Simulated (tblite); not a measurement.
**Geometry relaxation of BSiH$_{4}$ (part 1 of 2)**

- system: BSiH$_{4}$, multiplicity 2, SMILES B[SiH2]
- method: GFN2-xTB geometry optimisation, gas phase (tblite 0.8.0)

It belongs to a series of runs on one base structure; here: H removed from Si.

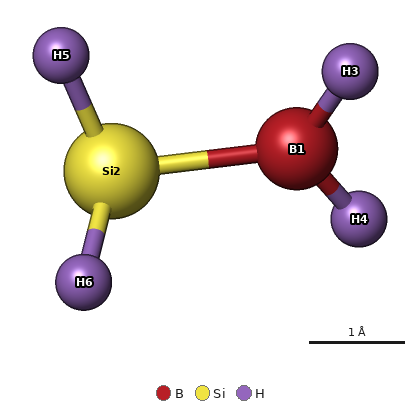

Fig. 1: The input geometry (ball-and-stick view, seen at a tilt; atoms are numbered from 1 in the order of the input). Bond lengths as drawn: B–H 1.18 to 1.19 Å, B–Si 1.97 Å and H–Si 1.48 to 1.49 Å.

Input:
```
{"job": {"kind": "relax", "xc": "GFN2-xTB", "basis": "xTB"}, "charge": 0, "multiplicity": 2}
B      0.970500     0.029400    -0.082000
Si    -0.954100    -0.175800    -0.435700
H      1.371000     0.966000     0.536700
H      1.736300    -0.826100    -0.348100
H     -1.576400     1.147000    -0.228900
H     -1.544200    -1.138500     0.536500
```

The first line tells a small driver script what to run in tblite; the rest is the geometry in Å.

Machine: 1 CPU thread, shared host.

Command:
```bash
OMP_NUM_THREADS=1 python <driver script> task.json out
```

Log:
```
step      E/eV     max force
  0    -133.71892    2.192
  1    -133.80300    1.776
  2    -133.94666    2.733
  3    -134.02865    0.864
  4    -134.10631    0.746
  5    -134.21677    1.145
  6    -134.26295    1.015
  7    -134.29651    0.713
  8    -134.32749    0.664
  9    -134.34976    0.740
 10    -134.38419    0.872
 11    -134.40889    0.557
 12    -134.41920    0.230
 13    -134.42182    0.222
 14    -134.42755    0.323
 15    -134.43498    0.382
 16    -134.44332    0.313
 17    -134.44974    0.324
 18    -134.45632    0.295
 19    -134.46429    0.364
 20    -134.47103    0.279
 21    -134.47467    0.194
 22    -134.47725    0.168
 23    -134.48046    0.265
 24    -134.48462    0.288
 25    -134.48813    0.183
 26    -134.48939    0.097
 27    -134.48992    0.075
 28    -134.49062    0.120
 29    -134.49139    0.128
 30    -134.49200    0.073
 31    -134.49226    0.040
 32    -134.49235    0.030
 33    -134.49242    0.032
 34    -134.49252    0.035
 35    -134.49269    0.033
 36    -134.49291    0.038
 37    -134.49310    0.034
 38    -134.49319    0.036
 39    -134.49325    0.031
 40    -134.49330    0.024
 41    -134.49336    0.020
 42    -134.49340    0.014
 43    -134.49342    0.005
```

Trajectory as extended XYZ (Å, eV, eV/Å), 44 frames, from step=0 to step=43:
```
6
Properties=species:S:1:pos:R:3:forces:R:3 step=0 energy=-133.71892
B     0.9705    0.0294   -0.0820   -0.5800  -0.3670  -0.1630
Si   -0.9541   -0.1758   -0.4357    1.5770   0.5970   1.4000
H     1.3710    0.9660    0.5367   -0.1950  -0.2180  -0.5100
H     1.7363   -0.8261   -0.3481    0.0090   0.1250   0.0880
H    -1.5764    1.1470   -0.2289   -0.5350  -0.2030  -0.1840
H    -1.5442   -1.1385    0.5365   -0.2760   0.0660  -0.6320
6
Properties=species:S:1:pos:R:3:forces:R:3 step=1 energy=-133.80300
B     0.9623    0.0242   -0.0843   -0.1320  -0.2610  -0.0540
Si   -0.9316   -0.1673   -0.4157    1.1110   0.5420   1.2750
H     1.3682    0.9628    0.5294   -0.1860  -0.1980  -0.5090
H     1.7364   -0.8243   -0.3469    0.0030   0.0820   0.0730
H    -1.5841    1.1441   -0.2315   -0.5070  -0.1990  -0.1760
H    -1.5481   -1.1375    0.5275   -0.2890   0.0350  -0.6100
6
Properties=species:S:1:pos:R:3:forces:R:3 step=2 energy=-133.94666
B     0.9463    0.0014   -0.0900    2.7020   0.1900   0.3660
Si   -0.8346   -0.1219   -0.3090   -2.3500   0.1850   0.5890
H     1.3527    0.9463    0.4874    0.0960   0.1570  -0.2930
H     1.7368   -0.8170   -0.3406    0.1860  -0.2540  -0.0360
H    -1.6263    1.1276   -0.2461   -0.3100  -0.2220  -0.1220
H    -1.5718   -1.1343    0.4769   -0.3240  -0.0560  -0.5050
6
Properties=species:S:1:pos:R:3:forces:R:3 step=3 energy=-134.02865
B     0.9699    0.0032   -0.0872    0.8280   0.1180   0.1580
Si   -0.8577   -0.1213   -0.3061   -0.5650   0.2270   0.6130
H     1.3543    0.9484    0.4861    0.2080   0.2780  -0.2070
H     1.7387   -0.8195   -0.3411    0.3650  -0.3940  -0.0780
H    -1.6280    1.1259   -0.2468   -0.4170  -0.0590  -0.0980
H    -1.5741   -1.1347    0.4735   -0.4190  -0.1700  -0.3880
6
Properties=species:S:1:pos:R:3:forces:R:3 step=4 energy=-134.10631
B     0.9978   -0.0011   -0.0843   -0.1050   0.0770   0.0440
Si   -0.8534   -0.1010   -0.2554    0.0750   0.1170   0.4150
H     1.3549    0.9505    0.4672    0.4660   0.5450  -0.0330
H     1.7482   -0.8271   -0.3410    0.5070  -0.5330  -0.1230
H    -1.6520    1.1180   -0.2543   -0.4360   0.0830  -0.0550
H    -1.5922   -1.1373    0.4462   -0.5080  -0.2890  -0.2490
6
Properties=species:S:1:pos:R:3:forces:R:3 step=5 energy=-134.21677
B     1.0468   -0.0108   -0.0787   -1.0510   0.0180   0.0350
Si   -0.8346   -0.0555   -0.1384    0.4540  -0.2090   0.1100
H     1.3669    0.9669    0.4266    0.8440   0.7680   0.0960
H     1.7779   -0.8531   -0.3430    0.4260  -0.4490  -0.0970
H    -1.7124    1.1033   -0.2712   -0.2490   0.0800   0.0320
H    -1.6416   -1.1489    0.3830   -0.4240  -0.2090  -0.1770
6
Properties=species:S:1:pos:R:3:forces:R:3 step=6 energy=-134.26295
B     1.0661   -0.0158   -0.0734   -0.9990   0.0710   0.1620
Si   -0.8238   -0.0329   -0.0677    0.2410  -0.3840  -0.0880
H     1.3876    0.9883    0.4034    0.8700   0.5130  -0.0370
H     1.8008   -0.8743   -0.3452    0.1140  -0.1190   0.0120
H    -1.7509    1.0946   -0.2806    0.0020  -0.0720   0.1220
H    -1.6766   -1.1578    0.3419   -0.2270  -0.0100  -0.1720
6
Properties=species:S:1:pos:R:3:forces:R:3 step=7 energy=-134.29651
B     1.0605   -0.0144   -0.0672   -0.4590   0.1000   0.2210
Si   -0.8253   -0.0343   -0.0493    0.1040  -0.2950  -0.1370
H     1.4118    1.0060    0.3960    0.6690   0.1360  -0.2040
H     1.8110   -0.8846   -0.3461   -0.2060   0.2060   0.1230
H    -1.7626    1.0905   -0.2810    0.0830  -0.1410   0.1500
H    -1.6923   -1.1613    0.3260   -0.1920  -0.0060  -0.1520
6
Properties=species:S:1:pos:R:3:forces:R:3 step=8 energy=-134.32749
B     1.0465   -0.0094   -0.0562    0.2720   0.1640   0.2370
Si   -0.8287   -0.0448   -0.0436   -0.1040  -0.1140  -0.1140
H     1.4485    1.0242    0.3870    0.3530  -0.2390  -0.3440
H     1.8136   -0.8878   -0.3440   -0.4620   0.4280   0.2090
H    -1.7678    1.0847   -0.2768    0.1200  -0.1890   0.1520
H    -1.7089   -1.1649    0.3121   -0.1800  -0.0490  -0.1400
6
Properties=species:S:1:pos:R:3:forces:R:3 step=9 energy=-134.34976
B     1.0401   -0.0034   -0.0441    0.6290   0.2150   0.2130
Si   -0.8295   -0.0523   -0.0352   -0.2700  -0.0380  -0.0860
H     1.4836    1.0355    0.3725    0.1340  -0.3970  -0.3740
H     1.8096   -0.8849   -0.3390   -0.5330   0.4560   0.2370
H    -1.7731    1.0767   -0.2719    0.1470  -0.2040   0.1520
H    -1.7276   -1.1696    0.2961   -0.1080  -0.0310  -0.1410
6
Properties=species:S:1:pos:R:3:forces:R:3 step=10 energy=-134.38419
B     1.0358    0.0109   -0.0215    0.8210   0.2640   0.1270
Si   -0.8317   -0.0659   -0.0244   -0.3580   0.0430  -0.0190
H     1.5430    1.0467    0.3429   -0.1590  -0.4690  -0.3290
H     1.7936   -0.8723   -0.3264   -0.4770   0.3280   0.2300
H    -1.7784    1.0604   -0.2605    0.1420  -0.1720   0.1360
H    -1.7592   -1.1778    0.2683    0.0310   0.0070  -0.1450
6
Properties=species:S:1:pos:R:3:forces:R:3 step=11 energy=-134.40889
B     1.0398    0.0253   -0.0046    0.5090   0.2230   0.0420
Si   -0.8331   -0.0751   -0.0185   -0.2320   0.0670   0.0410
H     1.5817    1.0459    0.3170   -0.2370  -0.2900  -0.2160
H     1.7734   -0.8573   -0.3132   -0.2680   0.0660   0.1660
H    -1.7787    1.0465   -0.2496    0.0940  -0.0950   0.1110
H    -1.7800   -1.1833    0.2472    0.1340   0.0290  -0.1440
6
Properties=species:S:1:pos:R:3:forces:R:3 step=12 energy=-134.41920
B     1.0477    0.0346    0.0025    0.0240   0.0690  -0.0170
Si   -0.8322   -0.0761   -0.0122   -0.0720   0.0380   0.0530
H     1.5926    1.0395    0.3010   -0.1080   0.0250  -0.1010
H     1.7598   -0.8496   -0.3042   -0.0770  -0.1470   0.1010
H    -1.7783    1.0387   -0.2432    0.0510  -0.0230   0.0980
H    -1.7865   -1.1851    0.2345    0.1820   0.0370  -0.1350
6
Properties=species:S:1:pos:R:3:forces:R:3 step=13 energy=-134.42182
B     1.0507    0.0369    0.0036   -0.1150  -0.0100  -0.0330
Si   -0.8316   -0.0739   -0.0058   -0.0140   0.0170   0.0300
H     1.5930    1.0389    0.2946   -0.0440   0.1220  -0.0700
H     1.7566   -0.8512   -0.3007   -0.0490  -0.1650   0.0940
H    -1.7794    1.0362   -0.2409    0.0390   0.0070   0.1000
H    -1.7861   -1.1850    0.2275    0.1840   0.0300  -0.1210
6
Properties=species:S:1:pos:R:3:forces:R:3 step=14 energy=-134.42755
B     1.0540    0.0412    0.0053   -0.2880  -0.1380  -0.0510
Si   -0.8310   -0.0692    0.0079    0.1200  -0.0030  -0.0260
H     1.5933    1.0411    0.2794    0.0510   0.2440  -0.0320
H     1.7481   -0.8581   -0.2907   -0.0200  -0.1570   0.0920
H    -1.7805    1.0312   -0.2333   -0.0060   0.0850   0.0980
H    -1.7808   -1.1842    0.2098    0.1430  -0.0300  -0.0830
6
Properties=species:S:1:pos:R:3:forces:R:3 step=15 energy=-134.43498
B     1.0552    0.0455    0.0078   -0.3300  -0.1890  -0.0410
Si   -0.8294   -0.0629    0.0273    0.2130  -0.0180  -0.1000
H     1.5965    1.0491    0.2553    0.0960   0.2570  -0.0230
H     1.7343   -0.8707   -0.2736    0.0000  -0.1150   0.0980
H    -1.7823    1.0251   -0.2198   -0.0620   0.1800   0.0990
H    -1.7712   -1.1842    0.1814    0.0840  -0.1140  -0.0330
6
Properties=species:S:1:pos:R:3:forces:R:3 step=16 energy=-134.44332
B     1.0522    0.0500    0.0108   -0.1920  -0.1530  -0.0170
Si   -0.8269   -0.0573    0.0445    0.2280   0.0050  -0.1570
H     1.6007    1.0618    0.2242    0.0760   0.1490  -0.0390
H     1.7137   -0.8878   -0.2484    0.0250  -0.0450   0.1060
H    -1.7825    1.0212   -0.1987   -0.1300   0.2680   0.0950
H    -1.7541   -1.1860    0.1461   -0.0070  -0.2240   0.0110
6
Properties=species:S:1:pos:R:3:forces:R:3 step=17 energy=-134.44974
B     1.0481    0.0526    0.0133    0.0340  -0.0580   0.0020
Si   -0.8234   -0.0532    0.0536    0.0860   0.0320  -0.1840
H     1.6045    1.0737    0.1971    0.0210  -0.0100  -0.0580
H     1.6954   -0.9026   -0.2246    0.0500   0.0170   0.1100
H    -1.7834    1.0228   -0.1783   -0.1450   0.2720   0.1010
H    -1.7381   -1.1913    0.1172   -0.0460  -0.2540   0.0290
6
Properties=species:S:1:pos:R:3:forces:R:3 step=18 energy=-134.45632
B     1.0430    0.0543    0.0139    0.2330   0.0130   0.0020
Si   -0.8217   -0.0514    0.0477   -0.0540   0.1120  -0.1630
H     1.6035    1.0825    0.1762   -0.0150  -0.1300  -0.0670
H     1.6785   -0.9153   -0.2010    0.0860   0.0630   0.1070
H    -1.7819    1.0322   -0.1565   -0.1430   0.2160   0.0970
H    -1.7183   -1.2002    0.0980   -0.1080  -0.2730   0.0240
6
Properties=species:S:1:pos:R:3:forces:R:3 step=19 energy=-134.46429
B     1.0408    0.0555    0.0153    0.3480   0.1080  -0.0060
Si   -0.8207   -0.0474    0.0381   -0.2720   0.1110  -0.1340
H     1.6062    1.0921    0.1519   -0.0620  -0.2720  -0.0690
H     1.6639   -0.9284   -0.1733    0.1220   0.1050   0.1010
H    -1.7852    1.0478   -0.1308   -0.0780   0.0740   0.0980
H    -1.7019   -1.2175    0.0771   -0.0580  -0.1260   0.0100
6
Properties=species:S:1:pos:R:3:forces:R:3 step=20 energy=-134.47103
B     1.0390    0.0559    0.0126    0.2120   0.0720  -0.0360
Si   -0.8260   -0.0471    0.0083   -0.2140   0.1760  -0.0310
H     1.6012    1.0913    0.1451   -0.0270  -0.2280  -0.0610
H     1.6582   -0.9326   -0.1547    0.1540   0.0900   0.0900
H    -1.7835    1.0681   -0.1110   -0.0440  -0.0630   0.0680
H    -1.6858   -1.2337    0.0781   -0.0810  -0.0450  -0.0300
6
Properties=species:S:1:pos:R:3:forces:R:3 step=21 energy=-134.47467
B     1.0426    0.0572    0.0135    0.0290   0.0400  -0.0500
Si   -0.8291   -0.0427    0.0044   -0.1500   0.0490  -0.0090
H     1.6070    1.0901    0.1366   -0.0170  -0.1870  -0.0470
H     1.6603   -0.9328   -0.1454    0.1490   0.0750   0.0860
H    -1.7890    1.0732   -0.1025   -0.0290  -0.0920   0.0610
H    -1.6887   -1.2430    0.0718    0.0190   0.1140  -0.0410
6
Properties=species:S:1:pos:R:3:forces:R:3 step=22 energy=-134.47725
B     1.0442    0.0586    0.0129   -0.1240  -0.0490  -0.0600
Si   -0.8326   -0.0397    0.0024   -0.0210  -0.0240   0.0020
H     1.6096    1.0853    0.1314    0.0230  -0.0750  -0.0330
H     1.6640   -0.9307   -0.1390    0.1330   0.0530   0.0790
H    -1.7921    1.0735   -0.0972   -0.0540  -0.0610   0.0540
H    -1.6900   -1.2451    0.0680    0.0440   0.1560  -0.0430
6
Properties=species:S:1:pos:R:3:forces:R:3 step=23 energy=-134.48046
B     1.0445    0.0604    0.0122   -0.2210  -0.1330  -0.0600
Si   -0.8363   -0.0342    0.0046    0.0950  -0.1020  -0.0090
H     1.6157    1.0804    0.1147    0.0500   0.0280  -0.0160
H     1.6663   -0.9305   -0.1220    0.1020   0.0410   0.0680
H    -1.7990    1.0727   -0.0834   -0.0830  -0.0170   0.0480
H    -1.6880   -1.2467    0.0523    0.0570   0.1820  -0.0320
6
Properties=species:S:1:pos:R:3:forces:R:3 step=24 energy=-134.48462
B     1.0421    0.0609    0.0099   -0.2270  -0.1720  -0.0440
Si   -0.8404   -0.0273    0.0068    0.1720  -0.1370  -0.0290
H     1.6238    1.0740    0.0873    0.0520   0.1120  -0.0030
H     1.6688   -0.9309   -0.0927    0.0580   0.0160   0.0490
H    -1.8100    1.0724   -0.0595   -0.0920   0.0100   0.0400
H    -1.6811   -1.2470    0.0266    0.0370   0.1710  -0.0130
```

Cost: the GFN2-xTB geometry optimisation behind this (6 atoms in its input) needed 0.07 s of wall time on one thread of Arm Neoverse V2, with a peak memory of 0.18 GiB. The machine was shared with other jobs.
